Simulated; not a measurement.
# Electronic density of states of liquid Se at 520 K

Liquid Se at 520 K. The cell, 104 atoms, is a snapshot of molecular dynamics with a machine-learned potential. Calculated with the PBE functional (a plane-wave cutoff of 420 eV and the Γ point alone). The curves show what each shell contributes.

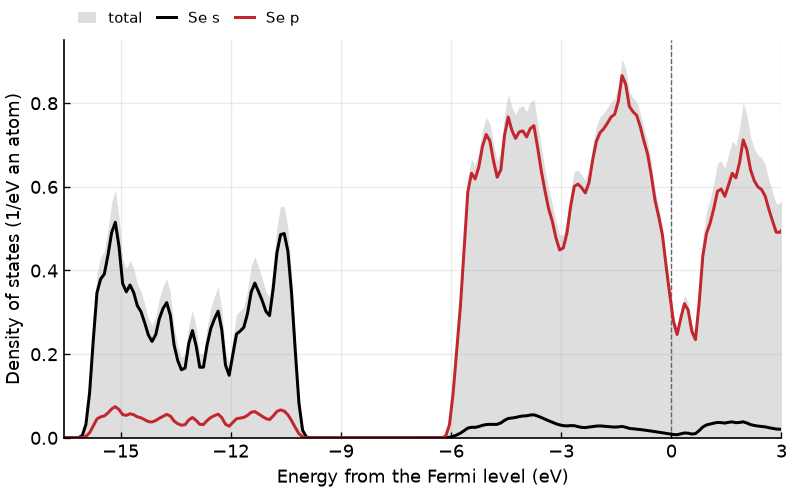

There is no gap: within half an eV of the Fermi level the cell has 0.40 states per eV and atom on average, almost all Se p. From −16.0 to −10.0 eV lie the Se s states, 2 electrons an atom. Another cell of the same composition would give a somewhat different curve.

Run time: 40 s on 8 threads of Arm Neoverse V2, shared host (SCF and DOS, PBE, Se, 104 atoms, k-mesh 1×1×1, cutoff 420 eV).
